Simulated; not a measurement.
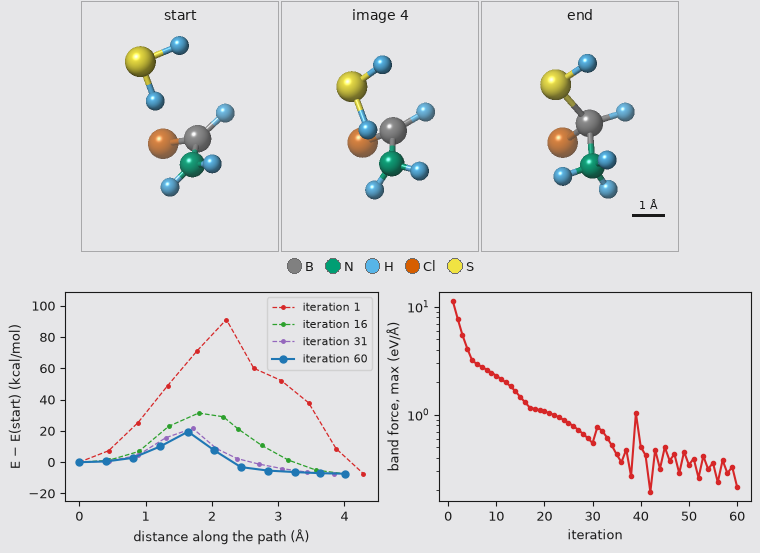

A search for the minimum-energy path of BNH₅SCl, made up at the start of BNH$_{3}$Cl and H2S by the nudged elastic band. Images are numbered from 0 (start) to 10 (end). The plot follows the band through its iterations. A ball-and-stick model, seen from a free direction.

Theory: RKS r2SCAN/def2-SVP. Settings: 9 movable images; climbing image; force threshold 0.03 eV/Å; iteration limit 60; optimiser L-BFGS; largest step 0.02 Å; starting path through a guess of the saddle point.

How did the profile develop, and is the result final?

Answer. The result isn't final. The band hadn't converged when the run stopped after 60 iterations. The largest component of the band force went from 11 to 0.22 eV/Å. The barrier read from it is provisional, though the highest image hardly moved in the last two iterations. The step length is far from the usual. The first iteration put the highest image at 91.2 kcal/mol. The energy climbs by 19.5 kcal/mol to image 4 and then falls by 26.9 kcal/mol, so the end point sits at −7.4 kcal/mol.

Limits of the set-up: the start holds two separate molecules, 2.5 Å apart at their closest, whose relative position is a soft coordinate and is computed without a dispersion correction.

A run of the r2SCAN/def2-SVP path search behind this (9 atoms in its input) lasted 20 min of wall time on 2 threads of Arm Neoverse V2, with a peak memory of 0.16 GiB. Launch command: `dft run input.yaml --threads 2 --pin off --max-ram 3072MiB --backend cpu --events-out ev --progress --plain --runs-dir out`. The host was shared, and the program was a development build.
